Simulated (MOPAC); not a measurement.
**One shape, several levels: CH4AlClO (SMILES [CH3][Al]([OH])[Cl])**

We compute a comparison of 4 runs (PM3, PM6, PM6-D3H4X, PM7) of CH4AlClO. 

The calculation is run with MOPAC 23.2.5.

## Step 1: The molecule

CH4AlClO: 8 atoms, total charge 0, spin state singlet. As SMILES, `[CH3][Al]([OH])[Cl]`. Geometry: a GFN2-xTB relaxation, a rough one for these elements and not checked as a minimum. This is one conformer, not always the lowest.

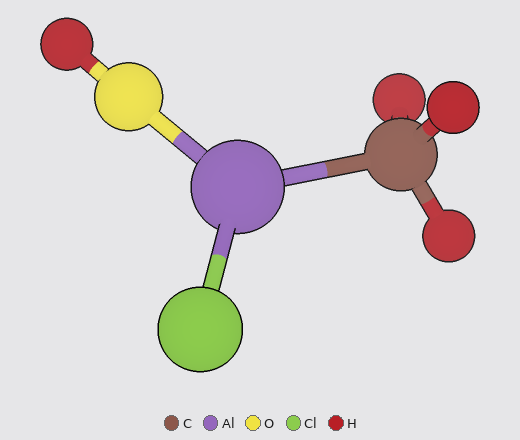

The structure, seen from a chosen angle (carbon brown, aluminium purple, oxygen yellow, chlorine green, hydrogen red).

## Step 2: Energy and gradient at PM3 (run 1)

File job.mop:

```
DISP BONDS GRADIENTS 1SCF PM3 AUX(PRECISION=6) T=10M THREADS=1
CH4AlClO gradient

C      0.062940 +1     1.254660 +1    -0.170200 +1
Al    -0.263920 +1    -0.708670 +1    -0.210470 +1
O      0.402990 +1    -1.679070 +1     0.937770 +1
Cl    -1.399130 +1    -1.582210 +1    -1.662060 +1
H     -0.807440 +1     1.818960 +1    -0.504780 +1
H      0.325120 +1     1.587870 +1     0.833040 +1
H      0.887370 +1     1.532730 +1    -0.828380 +1
H      0.792080 +1    -2.224280 +1     1.605070 +1
```

Run with:

```bash
$ mopac job.mop
```

job.out:

```text
MOPAC v23.2.5
PM3 CALCULATION RESULTS
[...]
           Empirical Formula: C H4 O Al Cl  =     8 atoms
      MOLECULAR POINT GROUP   :   C1
[...]
     SCF FIELD WAS ACHIEVED
[...]
                              SUM =       -110.65923 KCAL/MOL = FINAL HEAT OF FORMATION
          TOTAL ENERGY            =       -843.45854 EV
          ELECTRONIC ENERGY       =      -1996.02329 EV
          CORE-CORE REPULSION     =       1152.56475 EV
          COSMO AREA              =        120.42 SQUARE ANGSTROMS
          COSMO VOLUME            =        106.98 CUBIC ANGSTROMS
          GRADIENT NORM           =         89.12852          =       31.51169 PER ATOM
          IONIZATION POTENTIAL    =          9.881168 EV
          HOMO LUMO ENERGIES (EV) =         -9.881 -1.631
          NO. OF FILLED LEVELS    =         12
          MOLECULAR WEIGHT        =         94.4765         POINT GROUP:  C1
[...]
              NET ATOMIC CHARGES AND DIPOLE CONTRIBUTIONS
  ATOM NO.   TYPE          CHARGE      No. of ELECS.   s-Pop       p-Pop
    1          C          -0.306657        4.3067     1.19231     3.11435
    2         Al           0.833190        2.1668     0.58016     1.58665
    3          O          -0.595348        6.5953     1.68994     4.90541
    4         Cl          -0.324958        7.3250     1.96229     5.36267
    5          H           0.041058        0.9589     0.95894
    6          H           0.038364        0.9616     0.96164
    7          H           0.040575        0.9594     0.95942
    8          H           0.273777        0.7262     0.72622
 DIPOLE           X         Y         Z       TOTAL
 POINT-CHG.     0.998     0.612     1.324     1.767
 HYBRID         0.663    -0.227     0.971     1.197
 SUM            1.661     0.385     2.295     2.859
[...]
 * JOB ENDED NORMALLY *
[...]
```

Run time: 0.04 s. Hardware: 1 thread of Arm Neoverse N1, shared host.

## Step 3: Energy and forces at PM6 (run 2)

File calc.mop:

```
PM6 1SCF BONDS GRADIENTS DISP AUX(PRECISION=6) THREADS=1
CH4AlClO, PM6

C      0.062940 1     1.254660 1    -0.170200 1
Al    -0.263920 1    -0.708670 1    -0.210470 1
O      0.402990 1    -1.679070 1     0.937770 1
Cl    -1.399130 1    -1.582210 1    -1.662060 1
H     -0.807440 1     1.818960 1    -0.504780 1
H      0.325120 1     1.587870 1     0.833040 1
H      0.887370 1     1.532730 1    -0.828380 1
H      0.792080 1    -2.224280 1     1.605070 1
```

Run with:

```bash
$ mopac calc.mop
```

calc.out:

```text
MOPAC v23.2.5
PM6 CALCULATION RESULTS
[...]
           Empirical Formula: C H4 O Al Cl  =     8 atoms
      MOLECULAR POINT GROUP   :   C1
[...]
     SCF FIELD WAS ACHIEVED
[...]
                              SUM =       -107.57481 KCAL/MOL = FINAL HEAT OF FORMATION
          TOTAL ENERGY            =       -776.68770 EV
          ELECTRONIC ENERGY       =      -1940.49167 EV
          CORE-CORE REPULSION     =       1163.80398 EV
          COSMO AREA              =        120.42 SQUARE ANGSTROMS
          COSMO VOLUME            =        106.98 CUBIC ANGSTROMS
          GRADIENT NORM           =        125.74262          =       44.45673 PER ATOM
          IONIZATION POTENTIAL    =         10.954550 EV
          HOMO LUMO ENERGIES (EV) =        -10.955  1.435
          NO. OF FILLED LEVELS    =         12
          MOLECULAR WEIGHT        =         94.4765         POINT GROUP:  C1
[...]
                             CARTESIAN COORDINATES
   1    C        0.062940000     1.254660000    -0.170200000
   2   Al       -0.263920000    -0.708670000    -0.210470000
   3    O        0.402990000    -1.679070000     0.937770000
   4   Cl       -1.399130000    -1.582210000    -1.662060000
   5    H       -0.807440000     1.818960000    -0.504780000
   6    H        0.325120000     1.587870000     0.833040000
   7    H        0.887370000     1.532730000    -0.828380000
   8    H        0.792080000    -2.224280000     1.605070000
           Empirical Formula: C H4 O Al Cl  =     8 atoms
      MOLECULAR POINT GROUP   :   C1
[...]
 DIPOLE           X         Y         Z       TOTAL
 POINT-CHG.     1.177     1.052     1.469     2.156
 HYBRID         0.123    -0.173     0.197     0.289
 SUM            1.299     0.879     1.666     2.288
[...]
 * JOB ENDED NORMALLY *
[...]
```

It took 0.04 s on 1 thread of Arm Neoverse N1, shared host.

## Step 4: A single-point energy at PM6-D3H4X (COSMO acetonitrile) (run 3)

File job.py:

```python
from ase.calculators.mopac import MOPAC
from ase import Atoms

atoms = Atoms(
    ['C', 'Al', 'O', 'Cl', 'H', 'H', 'H', 'H'],
    positions=[
        [0.062940, 1.254660, -0.170200],
        [-0.263920, -0.708670, -0.210470],
        [0.402990, -1.679070, 0.937770],
        [-1.399130, -1.582210, -1.662060],
        [-0.807440, 1.818960, -0.504780],
        [0.325120, 1.587870, 0.833040],
        [0.887370, 1.532730, -0.828380],
        [0.792080, -2.224280, 1.605070],
    ],
)
calc = MOPAC(label="job", method="PM6-D3H4X", task="1SCF GRADIENTS EPS=35.7 BONDS AUX(PRECISION=6) THREADS=1")
atoms.calc = calc
energy = atoms.get_potential_energy()
print("energy / eV: %.6f" % energy)
print("forces (eV/A):")
for sym, f in zip(atoms.get_chemical_symbols(), atoms.get_forces()):
    print(f"{sym:2s} {f[0]:10.5f} {f[1]:10.5f} {f[2]:10.5f}")
print("dipole (e A):", atoms.get_dipole_moment().round(4))
homo, lumo = calc.get_homo_lumo_levels()
print(f"HOMO {homo:.3f} eV, LUMO {lumo:.3f} eV, gap {lumo - homo:.3f} eV")
```

Run with:

```bash
$ export ASE_MOPAC_COMMAND="mopac PREFIX.mop > /dev/null 2>&1"
$ python job.py
```

What it wrote:

```text
energy / eV: -4.656228
forces (eV/A):
C    -0.23733   -1.06458   -0.17468
Al    0.72144    3.80971    0.20597
O     1.15988   -1.88798    2.03243
Cl   -0.90742   -0.75682   -1.13568
H    -0.71170   -0.16367   -0.17900
H     0.04680   -0.30770    0.68687
H     0.50274   -0.38659   -0.46574
H    -0.57440    0.75763   -0.97017
dipole (e A): [0.325  0.218  0.4147]
HOMO -11.014 eV, LUMO 1.515 eV, gap 12.528 eV
```

The calculator wrote job.mop:

```
PM6-D3H4X 1SCF GRADIENTS EPS=35.7 BONDS AUX(PRECISION=6) THREADS=1 DISP RELSCF=0.0001 
Title: ASE calculation

 C  0.06294 1 1.25466 1 -0.1702 1
 Al -0.26392 1 -0.70867 1 -0.21047 1
 O  0.40299 1 -1.67907 1 0.93777 1
 Cl -1.39913 1 -1.58221 1 -1.66206 1
 H  -0.80744 1 1.81896 1 -0.50478 1
 H  0.32512 1 1.58787 1 0.83304 1
 H  0.88737 1 1.53273 1 -0.82838 1
 H  0.79208 1 -2.22428 1 1.60507 1
```

It took 0.28 s on 1 thread of Arm Neoverse N1, shared host.

## Step 5: Energy and forces at PM7 (run 4)

File job.mop:

```
PM7 1SCF DISP GRADIENTS BONDS AUX(PRECISION=9) THREADS=1
CH4AlClO, PM7

C 0.062940 1 1.254660 1 -0.170200 1
Al -0.263920 1 -0.708670 1 -0.210470 1
O 0.402990 1 -1.679070 1 0.937770 1
Cl -1.399130 1 -1.582210 1 -1.662060 1
H -0.807440 1 1.818960 1 -0.504780 1
H 0.325120 1 1.587870 1 0.833040 1
H 0.887370 1 1.532730 1 -0.828380 1
H 0.792080 1 -2.224280 1 1.605070 1
```

Run with:

```bash
$ mopac job.mop
```

job.out:

```text
MOPAC v23.2.5
PM7 CALCULATION RESULTS
[...]
           Empirical Formula: C H4 O Al Cl  =     8 atoms
      MOLECULAR POINT GROUP   :   C1
[...]
     SCF FIELD WAS ACHIEVED
[...]
                              SUM =       -136.00250 KCAL/MOL = FINAL HEAT OF FORMATION
          TOTAL ENERGY            =       -807.87926 EV
          ELECTRONIC ENERGY       =      -2029.29530 EV
          CORE-CORE REPULSION     =       1221.41604 EV
          COSMO AREA              =        120.42 SQUARE ANGSTROMS
          COSMO VOLUME            =        106.98 CUBIC ANGSTROMS
          GRADIENT NORM           =         94.98042          =       33.58065 PER ATOM
          IONIZATION POTENTIAL    =         10.938642 EV
          HOMO LUMO ENERGIES (EV) =        -10.939  1.095
          NO. OF FILLED LEVELS    =         12
          MOLECULAR WEIGHT        =         94.4765         POINT GROUP:  C1
[...]
                             CARTESIAN COORDINATES
   1    C        0.062940000     1.254660000    -0.170200000
   2   Al       -0.263920000    -0.708670000    -0.210470000
   3    O        0.402990000    -1.679070000     0.937770000
   4   Cl       -1.399130000    -1.582210000    -1.662060000
   5    H       -0.807440000     1.818960000    -0.504780000
   6    H        0.325120000     1.587870000     0.833040000
   7    H        0.887370000     1.532730000    -0.828380000
   8    H        0.792080000    -2.224280000     1.605070000
           Empirical Formula: C H4 O Al Cl  =     8 atoms
      MOLECULAR POINT GROUP   :   C1
[...]
 DIPOLE           X         Y         Z       TOTAL
 POINT-CHG.     1.033    -0.793     1.622     2.080
 HYBRID         0.380     0.692     0.437     0.902
 SUM            1.413    -0.101     2.059     2.499
[...]
 * JOB ENDED NORMALLY *
[...]
```

It took 0.04 s on 1 thread of Arm Neoverse N1, shared host.

## Step 6: All runs side by side

```
run                           level      task    keywords  dielectric constant  heat of formation (kcal/mol)  dipole moment (D)  HOMO energy (eV)  LUMO energy (eV)  wall time
  1                             PM3  gradient  BONDS DISP                    –                       -110.66               2.86             -9.88             -1.63     0.04 s
  2                             PM6  gradient  BONDS DISP                    –                       -107.57               2.29            -10.96              1.44     0.04 s
  3  PM6-D3H4X (COSMO acetonitrile)    energy       BONDS                 35.7                       -107.38               2.74            -11.01              1.51     0.28 s
  4                             PM7  gradient  BONDS DISP                    –                       -136.00               2.50            -10.94              1.09     0.04 s
```

## Step 7: Summary of results

| quantity | value |
| --- | --- |
| run 4: total energy | -29.68902 Eh |
| run 4: dipole moment | 2.50 D |
| run 4: HOMO energy | -10.94 eV |
| run 4: LUMO energy | 1.09 eV |
| run 4: HOMO–LUMO gap | 12.03 eV |
| run 4: dispersion energy | -1.85 kJ/mol |
| run 4: heat of formation at this unrelaxed shape | -136.0 kcal/mol |
| run 4: largest force on an atom | 3.065 eV/Å |

What this shows: The dipole moment runs from 2.29 D (PM6) to 2.86 D (PM3). The HOMO–LUMO gap runs from 8.25 eV (PM3) to 12.53 eV (PM6-D3H4X). The two ends differ in method and solvent. All runs together took 0.4 s, the longest 0.28 s.
